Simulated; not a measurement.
# How much does H in Nb(100), 2x2 scatter?, part 2 of 3

Wanted: the reflection from a plane of defects, H in Nb(100), 2x2, and the resistivity it implies.

unnamed code; plane-wave DFT, PBE, PAW files; ballistic transport by layer matching (Landauer), zero bias; PAW set soft_1 (the session's first sound run).

So far, resistivity per at.% scaled from this dense plane, with the factor 3/4 for isotropic scattering (µΩ cm): step 3 (resistance at ideal sites) 0.476.

## Step 4: Relaxing the neighbours

The neighbours of the defect are let go while the lead's layers stay on their sites, since a lead must repeat to 0.01 Å.

This step: plane-wave DFT, PBE, PAW files; relaxation with the lead's layers held; PAW set soft_1.

File input.yaml:

```yaml
crystal:
  lattice:
    - [6.6126, 0.0, 0.0]
    - [0.0, 6.6126, 0.0]
    - [0.0, 0.0, 29.7567]
  atoms:
    - { symbol: Nb, position: [0.0, 0.0, 0.0277777778] }
    - { symbol: Nb, position: [0.0, 0.5, 0.0277777778] }
    - { symbol: Nb, position: [0.5, 0.0, 0.0277777778] }
    - { symbol: Nb, position: [0.5, 0.5, 0.0277777778] }
    - { symbol: Nb, position: [0.25, 0.25, 0.0833333333] }
    - { symbol: Nb, position: [0.25, 0.75, 0.0833333333] }
    - { symbol: Nb, position: [0.75, 0.25, 0.0833333333] }
    - { symbol: Nb, position: [0.75, 0.75, 0.0833333333] }
    - { symbol: Nb, position: [0.0, 0.0, 0.1388888889] }
    - { symbol: Nb, position: [0.0, 0.5, 0.1388888889] }
    - { symbol: Nb, position: [0.5, 0.0, 0.1388888889] }
    - { symbol: Nb, position: [0.5, 0.5, 0.1388888889] }
    - { symbol: Nb, position: [0.25, 0.25, 0.1944444444] }
    - { symbol: Nb, position: [0.25, 0.75, 0.1944444444] }
    - { symbol: Nb, position: [0.75, 0.25, 0.1944444444] }
    - { symbol: Nb, position: [0.75, 0.75, 0.1944444444] }
    - { symbol: Nb, position: [0.0, 0.0, 0.25] }
    - { symbol: Nb, position: [0.0, 0.5, 0.25] }
    - { symbol: Nb, position: [0.5, 0.0, 0.25] }
    - { symbol: Nb, position: [0.5, 0.5, 0.25] }
    - { symbol: Nb, position: [0.25, 0.25, 0.3055555556] }
    - { symbol: Nb, position: [0.25, 0.75, 0.3055555556] }
    - { symbol: Nb, position: [0.75, 0.25, 0.3055555556] }
    - { symbol: Nb, position: [0.75, 0.75, 0.3055555556] }
    - { symbol: Nb, position: [0.0, 0.0, 0.3611111111] }
    - { symbol: Nb, position: [0.0, 0.5, 0.3611111111] }
    - { symbol: Nb, position: [0.5, 0.0, 0.3611111111] }
    - { symbol: Nb, position: [0.5, 0.5, 0.3611111111] }
    - { symbol: Nb, position: [0.25, 0.25, 0.4166666667] }
    - { symbol: Nb, position: [0.25, 0.75, 0.4166666667] }
    - { symbol: Nb, position: [0.75, 0.25, 0.4166666667] }
    - { symbol: Nb, position: [0.75, 0.75, 0.4166666667] }
    - { symbol: Nb, position: [0.0, 0.0, 0.4722222222] }
    - { symbol: Nb, position: [0.0, 0.5, 0.4722222222] }
    - { symbol: Nb, position: [0.5, 0.0, 0.4722222222] }
    - { symbol: Nb, position: [0.5, 0.5, 0.4722222222] }
    - { symbol: Nb, position: [0.25, 0.25, 0.5277777778] }
    - { symbol: Nb, position: [0.25, 0.75, 0.5277777778] }
    - { symbol: Nb, position: [0.75, 0.25, 0.5277777778] }
    - { symbol: Nb, position: [0.75, 0.75, 0.5277777778] }
    - { symbol: Nb, position: [0.0, 0.0, 0.5833333333] }
    - { symbol: Nb, position: [0.0, 0.5, 0.5833333333] }
    - { symbol: Nb, position: [0.5, 0.0, 0.5833333333] }
    - { symbol: Nb, position: [0.5, 0.5, 0.5833333333] }
    - { symbol: Nb, position: [0.25, 0.25, 0.6388888889] }
    - { symbol: Nb, position: [0.25, 0.75, 0.6388888889] }
    - { symbol: Nb, position: [0.75, 0.25, 0.6388888889] }
    - { symbol: Nb, position: [0.75, 0.75, 0.6388888889] }
    - { symbol: Nb, position: [0.0, 0.0, 0.6944444444] }
    - { symbol: Nb, position: [0.0, 0.5, 0.6944444444] }
    - { symbol: Nb, position: [0.5, 0.0, 0.6944444444] }
    - { symbol: Nb, position: [0.5, 0.5, 0.6944444444] }
    - { symbol: H, position: [0.5, 0.5, 0.5277777778] }
    - { symbol: Nb, position: [0.25, 0.25, 0.75] }
    - { symbol: Nb, position: [0.25, 0.75, 0.75] }
    - { symbol: Nb, position: [0.75, 0.25, 0.75] }
    - { symbol: Nb, position: [0.75, 0.75, 0.75] }
    - { symbol: Nb, position: [0.0, 0.0, 0.8055555556] }
    - { symbol: Nb, position: [0.0, 0.5, 0.8055555556] }
    - { symbol: Nb, position: [0.5, 0.0, 0.8055555556] }
    - { symbol: Nb, position: [0.5, 0.5, 0.8055555556] }
    - { symbol: Nb, position: [0.25, 0.25, 0.8611111111] }
    - { symbol: Nb, position: [0.25, 0.75, 0.8611111111] }
    - { symbol: Nb, position: [0.75, 0.25, 0.8611111111] }
    - { symbol: Nb, position: [0.75, 0.75, 0.8611111111] }
    - { symbol: Nb, position: [0.0, 0.0, 0.9166666667] }
    - { symbol: Nb, position: [0.0, 0.5, 0.9166666667] }
    - { symbol: Nb, position: [0.5, 0.0, 0.9166666667] }
    - { symbol: Nb, position: [0.5, 0.5, 0.9166666667] }
    - { symbol: Nb, position: [0.25, 0.25, 0.9722222222] }
    - { symbol: Nb, position: [0.25, 0.75, 0.9722222222] }
    - { symbol: Nb, position: [0.75, 0.25, 0.9722222222] }
    - { symbol: Nb, position: [0.75, 0.75, 0.9722222222] }
kpoints:
  mp_grid: { grid: [4, 4, 1] }
hamiltonian:
  xc: pbe
  pseudopotentials: { kind: paw, paw: { folder: soft_1 } }
scf:
  occupations: { method: fermi_dirac, width: 0.1 }
relax:
  f_tol: 0.03
  max_steps: 40
  constraints:
    - { sites: [0, 1, 2, 3, 4, 5, 6, 7, 8, 9, 10, 11, 12, 13, 14, 15, 16, 17, 18, 19, 53, 54, 55, 56, 57, 58, 59, 60, 61, 62, 63, 64, 65, 66, 67, 68, 69, 70, 71, 72] }
```

Launch:

```sh
dft run input.yaml --threads 4 --pin off --max-ram 15360MiB --backend cpu --events-out ev --progress --plain --runs-dir out
```

Numbers of over 12 decimals in the logs are rounded to 6 here.

The log of the run:

```text
Warning: crystal.symmetry: narrowed to the stabiliser of the relax constraints — unitary ops 16 → 8; lowered at sites 20, 21, 22, 23, 53, 54, 55, 56 (the operations that carried what is held of a site onto what its image site leaves free; the constrained walk keeps no symmetry that its constraints do not admit)
[...]
Crystal: 73 atoms, lattice volume = 1301.156 Å³
Basis set: ecut = 420 eV, 25467 PW (Γ), exchange–correlation on 90×90×400 points (8 copies of the dense FFT grid, shifted against one another)
Bands: 563, of which v1, the nominal top of the filled ones, is band 469 counted from 1 (468 counted from 0)
Symmetry: 8 space group operations
k-points: 6 of 16
[...]
SCF iter   1: F=—  HF=-327819.417692 eV  |F-HF|=—  |Δ(HF+E_count)|=         —  Δρ=8.04e-2  dr2=7.65e2  ethr=3.10e-3  ⟨swp⟩=6.3  Hψ=14890  notcnv=0
[...]
SCF iter   8: F=-327783.939975 eV  HF=-327783.939976 eV  |F-HF|=8.68e-7  |Δ(HF+E_count)|=   6.28e-7  Δρ=3.43e-6  dr2=9.46e-7  ethr=2.40e-9  ⟨swp⟩=3.0  Hψ=7380  notcnv=0
SCF 1 converged in 8 iterations: F = -327783.939975 eV  dr2 = 9.46e-7
[...]
relax step   1: F+E_penalty+E_count = -327783.93997483 eV  Δ(F+E_penalty+E_count) = +0.000e0 eV  max|allowed force component| = 3.111e0 eV/Å  Δτ_max = 0.0000 Å  (8 SCF iters, dr2 threshold 2.25e-5 eV, accepted)
[...]
iter 1 solved again at ethr=1.03e-3 eV; its pass at ethr=3.10e-3 eV (dr2=9.69e0 eV) is discarded
[...]
SCF iter   6: F=-327784.432966 eV  HF=-327784.432967 eV  |F-HF|=1.17e-7  |Δ(HF+E_count)|=   1.81e-7  Δρ=5.15e-6  dr2=3.77e-7  ethr=1.43e-9  ⟨swp⟩=1.0  Hψ=8772  notcnv=0
SCF 2 converged in 6 iterations: F = -327784.432966 eV  dr2 = 3.77e-7
relax step   2: F+E_penalty+E_count = -327784.43296640 eV  Δ(F+E_penalty+E_count) = -4.930e-1 eV  max|allowed force component| = 2.820e-1 eV/Å  Δτ_max = 0.1934 Å  (6 SCF iters, dr2 threshold 1.00e-4 eV, accepted)
SCF iter   1: F=—  HF=-327784.509825 eV  |F-HF|=—  |Δ(HF+E_count)|=         —  Δρ=4.17e-3  dr2=2.12e0  ethr=2.58e-3  ⟨swp⟩=2.7  Hψ=4657  notcnv=0  defer=16
[...]
SCF iter   6: F=-327784.440809 eV  HF=-327784.440809 eV  |F-HF|=4.95e-7  |Δ(HF+E_count)|=   9.00e-8  Δρ=3.82e-6  dr2=6.06e-7  ethr=5.31e-10  ⟨swp⟩=3.2  Hψ=9091  notcnv=0
SCF 3 converged in 6 iterations: F = -327784.440809 eV  dr2 = 6.06e-7
relax step   3: F+E_penalty+E_count = -327784.44080866 eV  Δ(F+E_penalty+E_count) = -7.842e-3 eV  max|allowed force component| = 1.868e-1 eV/Å  Δτ_max = 0.0686 Å  (6 SCF iters, dr2 threshold 4.97e-6 eV, accepted)
[...]
relax step   4: F+E_penalty+E_count = -327784.46228353 eV  Δ(F+E_penalty+E_count) = -2.147e-2 eV  max|allowed force component| = 1.621e-2 eV/Å  Δτ_max = 0.0343 Å  (6 SCF iters, dr2 threshold 2.18e-6 eV, accepted)
[...]
SCF iter   7: F=-327784.462284 eV  HF=-327784.462284 eV  |F-HF|=0.00e0  |Δ(HF+E_count)|=  5.82e-11  Δρ=3.79e-9  dr2=6.97e-14  ethr=1.00e-12  ⟨swp⟩=1.0  Hψ=6770  notcnv=0
SCF 5 converged in 7 iterations: F = -327784.462284 eV  dr2 = 6.97e-14
relax step   5: F+E_penalty+E_count = -327784.46228356 eV  Δ(F+E_penalty+E_count) = -3.492e-8 eV  max|allowed force component| = 1.619e-2 eV/Å  Δτ_max = 0.0000 Å  (7 SCF iters, accepted)
SCF converged after 7 iterations
Free energy (F): -327784.462284 eV
[...]
Internal energy: -327781.000826 eV  (E = F + TS)
E sigma→0 (E₀):  -327782.731555 eV
Entropy (-TS):   -3.461457 eV (-47.417 meV/atom)
Fermi energy:    17.750547 eV
[...]
--- Forces (eV/Å), atoms counted from 1 ---
  atom   1  Nb    -0.00000000     0.00000000    -0.00241214
  atom   2  Nb    -0.00000000     0.00000000    -0.00219823
  atom   3  Nb     0.00000000     0.00000000    -0.00219823
  atom   4  Nb     0.00000000     0.00000000    -0.00231693
  atom   5  Nb    -0.00078757    -0.00078757     0.00147671
  atom   6  Nb    -0.00078757     0.00078757     0.00147671
  atom   7  Nb     0.00078757    -0.00078757     0.00147671
  atom   8  Nb     0.00078757     0.00078757     0.00147671
  atom   9  Nb    -0.00000000     0.00000000    -0.00948443
  atom  10  Nb    -0.00000000     0.00000000     0.00168664
  atom  11  Nb     0.00000000     0.00000000     0.00168664
  atom  12  Nb    -0.00000000     0.00000000    -0.00421904
  atom  13  Nb     0.00401977     0.00401977    -0.02968932
  atom  14  Nb     0.00401977    -0.00401977    -0.02968932
  atom  15  Nb    -0.00401977     0.00401977    -0.02968932
  atom  16  Nb    -0.00401977    -0.00401977    -0.02968932
  atom  17  Nb    -0.00000000     0.00000000    -0.03051339
  atom  18  Nb    -0.00000000     0.00000000    -0.11139200
  atom  19  Nb    -0.00000000     0.00000000    -0.11139200
  atom  20  Nb    -0.00000000     0.00000000    -0.06670971
  atom  21  Nb     0.00711532     0.00711532     0.00511699
  atom  22  Nb     0.00711532    -0.00711532     0.00511699
  atom  23  Nb    -0.00711532     0.00711532     0.00511699
  atom  24  Nb    -0.00711532    -0.00711532     0.00511699
  atom  25  Nb    -0.00000000     0.00000000     0.00582631
  atom  26  Nb    -0.00000000     0.00000000    -0.00229931
  atom  27  Nb    -0.00000000     0.00000000    -0.00229931
  atom  28  Nb     0.00000000     0.00000000    -0.01618887
  atom  29  Nb    -0.01093827    -0.01093827    -0.00106148
  atom  30  Nb    -0.01093827     0.01093827    -0.00106148
  atom  31  Nb     0.01093827    -0.01093827    -0.00106148
  atom  32  Nb     0.01093827     0.01093827    -0.00106148
  atom  33  Nb    -0.00000000     0.00000000    -0.00727349
  atom  34  Nb     0.00000000     0.00000000    -0.00107556
  atom  35  Nb     0.00000000     0.00000000    -0.00107556
  atom  36  Nb     0.00000000     0.00000000    -0.00523543
  atom  37  Nb     0.00707116     0.00707116     0.00410859
  atom  38  Nb     0.00707116    -0.00707116     0.00410859
  atom  39  Nb    -0.00707116     0.00707116     0.00410859
  atom  40  Nb    -0.00707116    -0.00707116     0.00410859
[...]
atom  62  Nb     0.00225822     0.00225822     0.00679434
  atom  63  Nb     0.00225822    -0.00225822     0.00679434
  atom  64  Nb    -0.00225822     0.00225822     0.00679434
  atom  65  Nb    -0.00225822    -0.00225822     0.00679434
  atom  66  Nb    -0.00000000     0.00000000     0.00243564
  atom  67  Nb    -0.00000000     0.00000000    -0.00836424
  atom  68  Nb     0.00000000     0.00000000    -0.00836424
  atom  69  Nb     0.00000000     0.00000000    -0.00260841
  atom  70  Nb    -0.00092432    -0.00092432     0.00485183
  atom  71  Nb    -0.00092432     0.00092432     0.00485183
  atom  72  Nb     0.00092432    -0.00092432     0.00485183
  atom  73  Nb     0.00092432     0.00092432     0.00485183
  max |Σ_I F_I| component: 2.01e-7 eV/Å
--- Relaxed structure (5 steps of the walk, 5 accepted, 0 SCFs on fresh bases) ---
  F+E_penalty+E_count = -327784.46228356 eV   max|allowed force component| = 1.619e-2 eV/Å
  atoms:
    - { symbol: Nb, position: [0.0, 0.0, 0.027778] }
    - { symbol: Nb, position: [0.0, 0.500000, 0.027778] }
    - { symbol: Nb, position: [0.500000, 0.0, 0.027778] }
    - { symbol: Nb, position: [0.500000, 0.500000, 0.027778] }
    - { symbol: Nb, position: [0.250000, 0.250000, 0.083333] }
    - { symbol: Nb, position: [0.250000, 0.750000, 0.083333] }
    - { symbol: Nb, position: [0.750000, 0.250000, 0.083333] }
    - { symbol: Nb, position: [0.750000, 0.750000, 0.083333] }
    - { symbol: Nb, position: [0.0, 0.0, 0.138889] }
    - { symbol: Nb, position: [0.0, 0.500000, 0.138889] }
    - { symbol: Nb, position: [0.500000, 0.0, 0.138889] }
    - { symbol: Nb, position: [0.500000, 0.500000, 0.138889] }
    - { symbol: Nb, position: [0.250000, 0.250000, 0.194444] }
    - { symbol: Nb, position: [0.250000, 0.750000, 0.194444] }
    - { symbol: Nb, position: [0.750000, 0.250000, 0.194444] }
    - { symbol: Nb, position: [0.750000, 0.750000, 0.194444] }
    - { symbol: Nb, position: [0.0, 0.0, 0.250000] }
    - { symbol: Nb, position: [0.0, 0.500000, 0.250000] }
    - { symbol: Nb, position: [0.500000, 0.0, 0.250000] }
    - { symbol: Nb, position: [0.500000, 0.500000, 0.250000] }
    - { symbol: Nb, position: [0.249809, 0.249809, 0.305077] }
    - { symbol: Nb, position: [0.249809, 0.750191, 0.305077] }
    - { symbol: Nb, position: [0.750191, 0.249809, 0.305077] }
    - { symbol: Nb, position: [0.750191, 0.750191, 0.305077] }
    - { symbol: Nb, position: [0, 0.0, 0.360933] }
    - { symbol: Nb, position: [0, 0.500000, 0.360470] }
    - { symbol: Nb, position: [0.500000, 0.0, 0.360470] }
    - { symbol: Nb, position: [0.500000, 0.500000, 0.359382] }
    - { symbol: Nb, position: [0.249165, 0.249165, 0.415594] }
    - { symbol: Nb, position: [0.249165, 0.750835, 0.415594] }
    - { symbol: Nb, position: [0.750835, 0.249165, 0.415594] }
    - { symbol: Nb, position: [0.750835, 0.750835, 0.415594] }
    - { symbol: Nb, position: [0, 0.0, 0.472715] }
    - { symbol: Nb, position: [0, 0.500000, 0.472007] }
    - { symbol: Nb, position: [0.500000, 0.0, 0.472007] }
    - { symbol: Nb, position: [0.500000, 0.500000, 0.466024] }
    - { symbol: Nb, position: [0.249424, 0.249424, 0.527586] }
    - { symbol: Nb, position: [0.249424, 0.750576, 0.527586] }
    - { symbol: Nb, position: [0.750576, 0.249424, 0.527586] }
    - { symbol: Nb, position: [0.750576, 0.750576, 0.527586] }
[...]
- { symbol: H, position: [0.500000, 0.500000, 0.527574] }
[...]
- { symbol: Nb, position: [0.250000, 0.250000, 0.861111] }
    - { symbol: Nb, position: [0.250000, 0.750000, 0.861111] }
    - { symbol: Nb, position: [0.750000, 0.250000, 0.861111] }
    - { symbol: Nb, position: [0.750000, 0.750000, 0.861111] }
    - { symbol: Nb, position: [0.0, 0.0, 0.916667] }
    - { symbol: Nb, position: [0.0, 0.500000, 0.916667] }
    - { symbol: Nb, position: [0.500000, 0.0, 0.916667] }
    - { symbol: Nb, position: [0.500000, 0.500000, 0.916667] }
    - { symbol: Nb, position: [0.250000, 0.250000, 0.972222] }
    - { symbol: Nb, position: [0.250000, 0.750000, 0.972222] }
    - { symbol: Nb, position: [0.750000, 0.250000, 0.972222] }
    - { symbol: Nb, position: [0.750000, 0.750000, 0.972222] }
```

Elapsed: 16 min, on 4 threads of Arm Neoverse V1, shared host; peak memory 9 GiB.

The steps of the relaxation:

```
step  energy less that of the first step (eV)  largest force component (eV/Å)
   1                                   0.0000                          3.1105
   2                                  -0.4930                          0.2820
   3                                  -0.5008                          0.1868
   4                                  -0.5223                          0.0162
   5                                  -0.5223                          0.0162
```

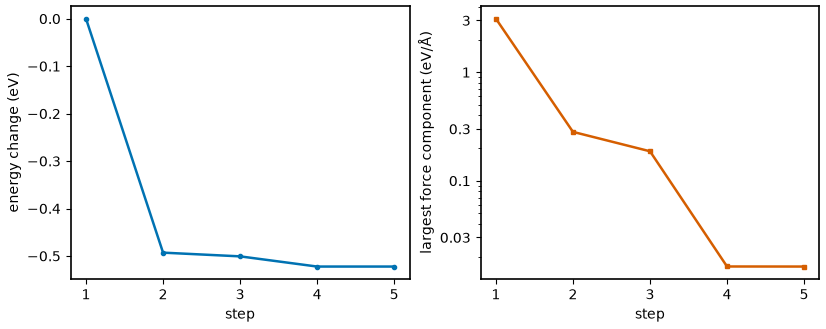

Energy and largest force along the relaxation.

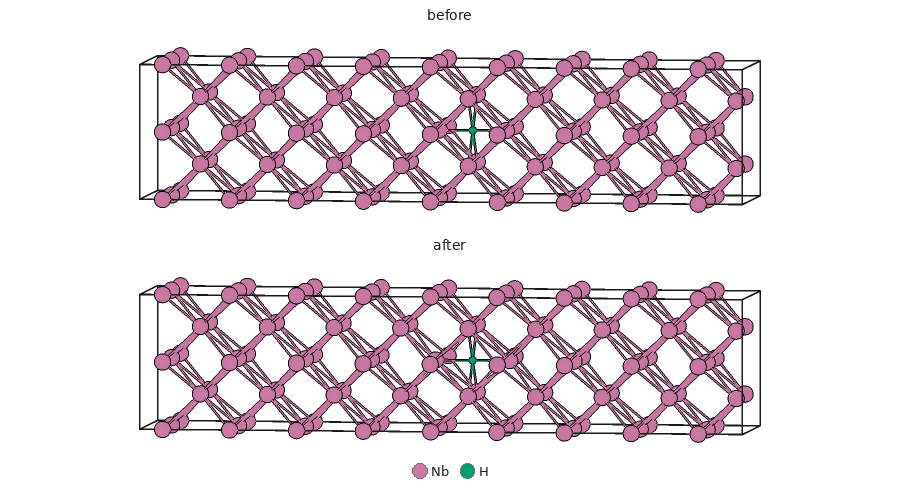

Before and after, at one scale.

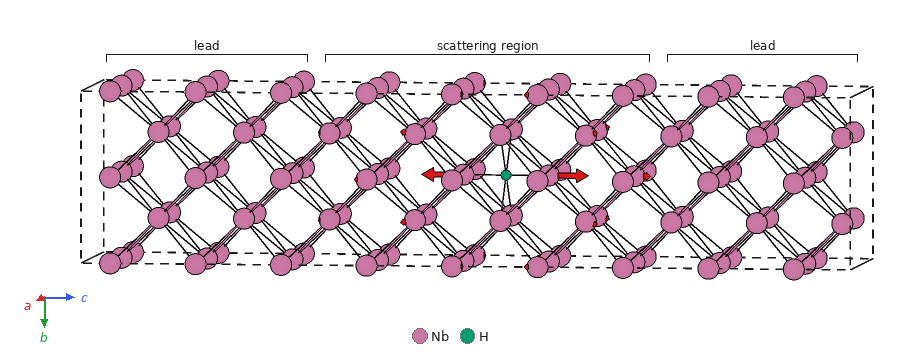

Displacements in the relaxation, exaggerated; the longest in the cell stands for 0.18 Å. Some periodic images of atoms are drawn too.

The atoms that moved most (Å):

```
atom      dx      dy      dz  length
Nb36   0.000   0.000  -0.184   0.184
Nb44   0.000   0.000   0.172   0.172
Nb28   0.000   0.000  -0.051   0.051
Nb52   0.000   0.000   0.042   0.042
Nb29  -0.006  -0.006  -0.032   0.033
Nb30  -0.006   0.006  -0.032   0.033
Nb31   0.006  -0.006  -0.032   0.033
Nb32   0.006   0.006  -0.032   0.033
```

This step gave:

| Item | Value |
| --- | --- |
| free energy | -327784.4623 eV |
| energy at zero smearing | -327782.7316 eV |

The largest force component on a free atom ends at 0.016 eV/Å, under the tolerance of 0.03, after 5 steps.

(Continued in part 3 of 3.)

[Logs are printed without paths, hosts, clocks, repeated set-up lines and the standing remarks that a program may print on its own settings, such as how far it seeks lower states.]

[Hosts, paths, dates, database ids (printed as entryN), source tags and the programs' standing remarks are cut or masked in the printed files.]
